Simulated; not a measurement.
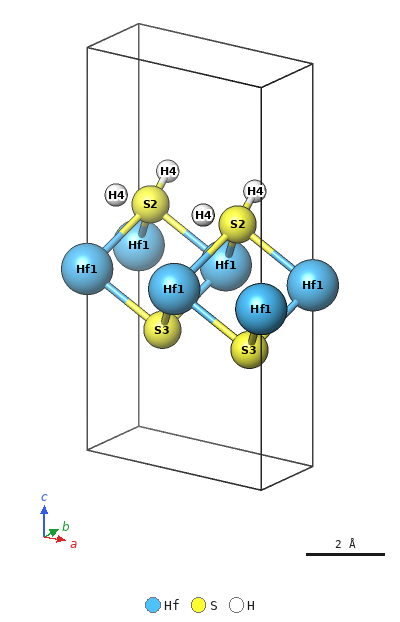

*The structure as given in the input (ball-and-stick view of the 2 × 1 repeat of the cell, with the vacuum cut short, seen slightly off an axis; atoms are numbered from 1 in the order of the input). An atom can appear more than once, as a periodic image.*

**Run report: HfHS2, geometry relaxation (part 1 of 2)**

- system: HfHS2 (slab, 4 atoms in the cell)
- method: DFT PBE+D3(BJ), scalar-relativistic, plane waves, PAW, PAW set soft_1, spin-polarised

The input holds or restrains some coordinates. Forces given for the steps count only the free coordinates. Figures and captions count atoms from 1; the log counts them from 0 in places.

**Input file**
```yaml
crystal:
  lattice:
    - [3.6184393595, 0.0, 0.0]
    - [-1.8092196798, 3.1336604074, 0.0]
    - [0.0, 0.0, 18.4110910432]
  atoms:
    - { symbol: Hf, position: [0.0, 0.0, 0.2963184261] }
    - { symbol: S, position: [0.3333333333, 0.6666666667, 0.3753765069] }
    - { symbol: S, position: [0.6666666667, 0.3333333333, 0.2172603454] }
    - { symbol: H, position: [0.3333333333, 1.0, 0.4113891856], spin: 1.0 }
basis:
  ecutwfc: 420
kpoints:
  mp_grid: { grid: [9, 9, 1] }
hamiltonian:
  xc: pbe
  pseudopotentials: { kind: paw, paw: { folder: soft_1 } }
  dispersion: d3bj
scf:
  occupations: { method: gaussian, width: 0.05 }
output:
  forces: true
  eigenvalues: true
  populations: true
magnetization:
  spin_polarized: true
relax:
  adjacent_minimum: "off"
  f_tol: 0.025
  max_steps: 16
  constraints: [{ sites: [0, 1, 2] }, { sites: [3], fix: xy }]
efield:
  axis: 3
  dipole_correction: true
  ramp_width: 0.04
```

Run on 1 thread of Arm Neoverse V1, 24 GiB of memory available, shared host.

Launch command:
```bash
dft run input.yaml --threads 1 --pin off --max-ram 3072MiB --backend cpu --events-out ev --progress --plain --runs-dir out
```

**The program's output**
```
Engine: dft, aarch64-unknown-linux-gnu
Pseudopotentials: kind: paw
Pseudopotential: Hf, paw, valence charge 26, recommended cutoff 420 eV (normal), [file]
Pseudopotential: S, paw, valence charge 6, recommended cutoff 420 eV (normal), [file]
Pseudopotential: H, paw, valence charge 1, recommended cutoff 420 eV (normal), [file]
Functional definition: PBE
  parameter kappa = 0.804
  parameter beta = 0.06672455060314922
  exchange = pbe_x(kappa = kappa, mu = beta*pi^2/3)
  correlation = pbe_c(beta = beta)
Crystal: 4 atoms, lattice volume = 208.763 Å³
Basis set: ecut = 420 eV, 4045 PW (Γ), exchange–correlation on 50×50×250 points (8 copies of the dense FFT grid, shifted against one another)
Bands: 24, of which v1, the nominal top of the filled ones, is band 20 counted from 1 (19 counted from 0)
Symmetry: 1 space group operations
k-points: 41 of 81 (time reversal used)
Non-local potential: Hf, projectors of the file, l = 0: 3, l = 1: 2, l = 2: 2, l = 3: 3
Non-local potential: S, projectors of the file, l = 0: 2, l = 1: 2, l = 2: 1
Non-local potential: H, projectors of the file, l = 0: 2, l = 1: 1
PAW form: soft (Blöchl's): semilocal exchange-correlation on the pseudo side does not see the compensation charge
PAW one-centre angular grid: Hf, 590 points (default); XC on 64 Gauss nodes
PAW one-centre angular grid: S, 110 points (default); XC on 64 Gauss nodes
PAW one-centre angular grid: H, 110 points (default); XC on 64 Gauss nodes
Initial density: superposition of atomic densities (neutral atoms: chi_scale 0, normalization atom)
Starting moments: Σ|m| = 1 μB on 1 of 4 sites
Initial wavefunctions: pseudopotential atomic-orbital guess
Functional: x = pbe(κ = 0.804, μ = 0.2195149727645171), c = pbe(β = 0.06672455060314922)
SCF iter   1: F=—  HF=-17546.125897 eV  |F-HF|=—  |Δ(HF+E_count)|=         —  Δρ=1.86e-2 (↑1.67e-2 ↓1.86e-2)  dr2=3.25e0  dr2_m=2.37e-1  M=0.234 μB ∫|m|=0.355 μB  β_m=0.30  ethr=3.10e-3  p=-0.000 e·Å  D=-1.94e-6 V/Å  ΔV_dip=0.00 eV  dr2_dipole=3.79e-1  V_vac-E_F(+/−)=5.35/5.35 eV  ⟨swp⟩=10.5  Hψ=12383  notcnv=0
efield: sawtooth ramp at fractional position 0.7943 (placed from the atoms, in the widest stretch of the axis that holds none; the zero of the levels goes with the place), width 0.0400; the density the first Hamiltonian is built on has a dipole p = -0.000 e·Å; the dipole correction subtracts the counter field D = -1.94e-6 V/Å, which shifts the + side's vacuum level by +0.00 eV against the − side's; the planar-averaged density in the ramp window peaks in size at 4.0e-6 e/Å³
preconditioner: auto → LDOS  [metal: Δε(μ)=0.025 eV  Ē_g=11.748 eV  σ=0.050 eV  W_gap=0.28  n_scr=30 (ndim 8)  ℏωp=14.3 eV  f_vac=0.643  D(μ)=2.01/eV (n_scr^D=6)]
spin=Collinear: LDOS preconditioning applied to the charge; magnetization (m = ρ↑ − ρ↓) channel mixes plain (no charge-response kernel on spin).
SCF iter   2: F=—  HF=-17545.896795 eV  |F-HF|=—  |Δ(HF+E_count)|=   2.29e-1  Δρ=1.40e-2 (↑1.17e-2 ↓1.40e-2)  dr2=1.45e0  dr2_m=1.51e-1  M=0.198 μB ∫|m|=0.289 μB  β_m=0.30  ethr=3.10e-3  p=0.031 e·Å  D=2.69e-2 V/Å  ΔV_dip=-0.49 eV  dr2_dipole=2.09e-1  V_vac-E_F(+/−)=4.59/5.09 eV  ⟨swp⟩=2.8  Hψ=3547  notcnv=0  defer=25  κ⁻¹=1.0e0(r=1)
SCF iter   3: F=—  HF=-17545.749308 eV  |F-HF|=—  |Δ(HF+E_count)|=   1.47e-1  Δρ=8.67e-3 (↑7.37e-3 ↓8.67e-3)  dr2=2.18e-1  dr2_m=8.99e-2  M=0.186 μB ∫|m|=0.254 μB  β_m=0.30  ethr=3.10e-3  p=0.095 e·Å  D=8.19e-2 V/Å  ΔV_dip=-1.51 eV  dr2_dipole=2.95e-2  V_vac-E_F(+/−)=3.30/4.81 eV  ⟨swp⟩=3.5  Hψ=3849  notcnv=0  defer=26  κ⁻¹=1.1e-2(r=2)
SCF iter   4: F=—  HF=-17545.808131 eV  |F-HF|=—  |Δ(HF+E_count)|=   5.88e-2  Δρ=5.66e-3 (↑5.42e-3 ↓5.66e-3)  dr2=1.61e-2  dr2_m=5.51e-2  M=0.151 μB ∫|m|=0.210 μB  β_m=0.30  ethr=5.58e-4  p=0.135 e·Å  D=1.17e-1 V/Å  ΔV_dip=-2.15 eV  dr2_dipole=2.76e-4  V_vac-E_F(+/−)=2.84/4.99 eV  ⟨swp⟩=3.4  Hψ=3967  notcnv=0  defer=24  κ⁻¹=2.8e-3(r=3)
SCF iter   5: F=—  HF=-17545.852005 eV  |F-HF|=—  |Δ(HF+E_count)|=   4.39e-2  Δρ=4.46e-3 (↑4.20e-3 ↓4.46e-3)  dr2=6.12e-3  dr2_m=3.42e-2  M=0.116 μB ∫|m|=0.168 μB  β_m=0.30  ethr=4.14e-5  p=0.138 e·Å  D=1.20e-1 V/Å  ΔV_dip=-2.21 eV  dr2_dipole=1.07e-5  V_vac-E_F(+/−)=2.85/5.06 eV  ⟨swp⟩=2.1  Hψ=3578  notcnv=0  defer=24  κ⁻¹=6.8e-4(r=4)
SCF iter   6: F=—  HF=-17545.878912 eV  |F-HF|=—  |Δ(HF+E_count)|=   2.69e-2  Δρ=3.47e-3 (↑3.21e-3 ↓3.47e-3)  dr2=1.07e-3  dr2_m=2.12e-2  M=0.088 μB ∫|m|=0.135 μB  β_m=0.30  ethr=1.57e-5  p=0.139 e·Å  D=1.20e-1 V/Å  ΔV_dip=-2.22 eV  dr2_dipole=1.31e-5  V_vac-E_F(+/−)=2.91/5.12 eV  ⟨swp⟩=2.0  Hψ=3568  notcnv=0  defer=24  κ⁻¹=1.2e-4(r=5)
SCF iter   7: F=—  HF=-17545.894674 eV  |F-HF|=—  |Δ(HF+E_count)|=   1.58e-2  Δρ=2.76e-3 (↑2.50e-3 ↓2.76e-3)  dr2=6.11e-4  dr2_m=1.32e-2  M=0.068 μB ∫|m|=0.110 μB  β_m=0.43  ethr=2.73e-6  p=0.138 e·Å  D=1.20e-1 V/Å  ΔV_dip=-2.21 eV  dr2_dipole=2.04e-5  V_vac-E_F(+/−)=2.93/5.14 eV  ⟨swp⟩=2.9  Hψ=3441  notcnv=0  defer=24
Mixer restart at iter 7: flushing history
spin-set hold released at iteration 7 (site moments contracting): the magnetisation degrees of freedom join the quasi-Newton model from the next iteration; the mixer history was flushed
SCF iter   8: F=—  HF=-17545.907796 eV  |F-HF|=—  |Δ(HF+E_count)|=   1.31e-2  Δρ=1.95e-3 (↑1.69e-3 ↓1.95e-3)  dr2=5.71e-4  dr2_m=6.30e-3  M=0.048 μB ∫|m|=0.081 μB  β_m=0.64  ethr=1.57e-6  p=0.138 e·Å  D=1.20e-1 V/Å  ΔV_dip=-2.20 eV  dr2_dipole=3.40e-5  V_vac-E_F(+/−)=2.95/5.15 eV  ⟨swp⟩=3.0  Hψ=3787  notcnv=0  defer=22
density mixer auto → msr1: a metal under ldos (density of states about μ 0.67 of a free-electron gas's, 30 screened modes)
SCF iter   9: F=—  HF=-17545.920171 eV  |F-HF|=—  |Δ(HF+E_count)|=   1.24e-2  Δρ=2.25e-4 (↑2.25e-4 ↓2.03e-4)  dr2=7.33e-5  dr2_m=7.54e-5  M=0.013 μB ∫|m|=0.019 μB  β_m=0.77  ethr=1.46e-6  p=0.137 e·Å  D=1.19e-1 V/Å  ΔV_dip=-2.18 eV  dr2_dipole=5.89e-6  V_vac-E_F(+/−)=2.98/5.16 eV  ⟨swp⟩=3.7  Hψ=5244  notcnv=0  defer=19
SCF iter  10: F=—  HF=-17545.920371 eV  |F-HF|=—  |Δ(HF+E_count)|=   2.00e-4  Δρ=8.63e-5 (↑7.91e-5 ↓8.63e-5)  dr2=2.57e-5  dr2_m=1.00e-5  M=0.009 μB ∫|m|=0.012 μB  β_m=0.78  ethr=1.88e-7  p=0.137 e·Å  D=1.18e-1 V/Å  ΔV_dip=-2.18 eV  dr2_dipole=2.95e-6  V_vac-E_F(+/−)=2.98/5.16 eV  ⟨swp⟩=2.1  Hψ=3781  notcnv=0  defer=19
SCF iter  11: F=—  HF=-17545.920399 eV  |F-HF|=—  |Δ(HF+E_count)|=   2.76e-5  Δρ=3.94e-5 (↑3.94e-5 ↓3.31e-5)  dr2=1.85e-6  dr2_m=2.21e-6  M=0.006 μB ∫|m|=0.007 μB  β_m=0.75  ethr=4.01e-8  p=0.136 e·Å  D=1.18e-1 V/Å  ΔV_dip=-2.18 eV  dr2_dipole=1.40e-7  V_vac-E_F(+/−)=2.98/5.16 eV  ⟨swp⟩=12.3  Hψ=11784  notcnv=0
SCF iter  12: F=—  HF=-17545.920404 eV  |F-HF|=—  |Δ(HF+E_count)|=   5.10e-6  Δρ=2.58e-5 (↑2.58e-5 ↓2.28e-5)  dr2=4.26e-7  dr2_m=1.07e-6  M=0.004 μB ∫|m|=0.005 μB  β_m=0.88  ethr=4.74e-9  p=0.136 e·Å  D=1.18e-1 V/Å  ΔV_dip=-2.18 eV  dr2_dipole=2.12e-8  V_vac-E_F(+/−)=2.98/5.16 eV  ⟨swp⟩=6.7  Hψ=8537  notcnv=0
SCF iter  13: F=—  HF=-17545.920408 eV  |F-HF|=—  |Δ(HF+E_count)|=   4.05e-6  Δρ=1.42e-5 (↑1.33e-5 ↓1.42e-5)  dr2=3.52e-7  dr2_m=2.89e-7  M=0.002 μB ∫|m|=0.003 μB  β_m=0.86  ethr=1.09e-9  p=0.136 e·Å  D=1.18e-1 V/Å  ΔV_dip=-2.18 eV  dr2_dipole=9.61e-9  V_vac-E_F(+/−)=2.98/5.16 eV  ⟨swp⟩=5.9  Hψ=8373  notcnv=0
SCF iter  14: F=—  HF=-17545.920409 eV  |F-HF|=—  |Δ(HF+E_count)|=   1.24e-6  Δρ=5.19e-6 (↑4.59e-6 ↓5.19e-6)  dr2=7.12e-8  dr2_m=3.50e-8  M=0.001 μB ∫|m|=0.001 μB  β_m=0.86  ethr=9.02e-10  p=0.136 e·Å  D=1.18e-1 V/Å  ΔV_dip=-2.18 eV  dr2_dipole=2.07e-9  V_vac-E_F(+/−)=2.98/5.16 eV  ⟨swp⟩=5.6  Hψ=7951  notcnv=0
SCF iter  15: F=-17545.920409 eV  HF=-17545.920409 eV  |F-HF|=8.99e-9  |Δ(HF+E_count)|=   1.73e-7  Δρ=2.20e-6 (↑1.81e-6 ↓2.20e-6)  dr2=1.50e-8  dr2_m=5.15e-9  M=0.000 μB ∫|m|=0.000 μB  ethr=1.83e-10  p=0.136 e·Å  D=1.18e-1 V/Å  ΔV_dip=-2.18 eV  dr2_dipole=1.34e-9  V_vac-E_F(+/−)=2.98/5.16 eV  ⟨swp⟩=4.3  Hψ=6628  notcnv=0
WARN: the starting moments were not kept: the SCF closed with an absolute magnetisation of 3.3e-4 μB, where they sum to 1 μB in size (1 site). That is at most 0.1 of that sum. Measured as dr2_m measures the in/out step, that magnetisation stands 1.4e-8 eV from none, at or under the dr2_threshold of 1.6e-5 eV: it is no larger than a step whose dr2_m would equal this threshold. The system may hold no moment; this SCF shows only that its start led to no more than that. To try another start: raise the starting moments (crystal.atoms[].spin, magnetization.per_species, magnetization.initial_magnetization, or on a non-collinear deck that types none of these the spinor_matrix: blocks that start its atoms; where the total moment is fixed, keep their sum and leave initial_magnetization as it is; typed ones take the place of any that the run laid by itself, positive ones on a crystal's lanthanoids without a Hubbard term where scf.initial_density.shell_occupations: [] is typed) or, if the notice of its spin-set hold's release reads "site moments contracting" or "site moments show no strong build", lengthen the hold (scf.mixing.spin_hold: { on: { confirm: 4 } }). Each may lead to a state that holds a moment. A second SCF, from the converged charge density, with the starting moments and any scf.initial_density.shell_occupations laid on it anew, would have followed, and was not run: the deck does not ask for one (magnetization.retry_lost_moments is false, the default). To let it run, set magnetization.retry_lost_moments: true and run the deck again, where that key's refused combinations let it; where memory then withholds it, that run's warning says so.
SCF 1 converged in 15 iterations: F = -17545.920409 eV  dr2 = 1.50e-8
  greatest PAW one-centre occupation: 0.998 electrons in one spin orbital (limit 2), on the Hf atom at site 0 (counted from 0), in its partial waves of l = 0
relax step   1: F+E_penalty+E_count = -17545.92040931 eV  Δ(F+E_penalty+E_count) = +0.000e0 eV  max|allowed force component| = 1.101e-1 eV/Å  Δτ_max = 0.0000 Å  (15 SCF iters, dr2 threshold 1.56e-5 eV, accepted)
Initial density: handed on by an earlier stage of this run
Starting moments: Σ|m| = 1 μB on 1 of 4 sites; this step starts from the density that it was given
Initial wavefunctions: those handed on with the density
iter 1 solved again at ethr=3.55e-7 eV; its pass at ethr=3.10e-3 eV (dr2=1.39e-4 eV) is discarded
```
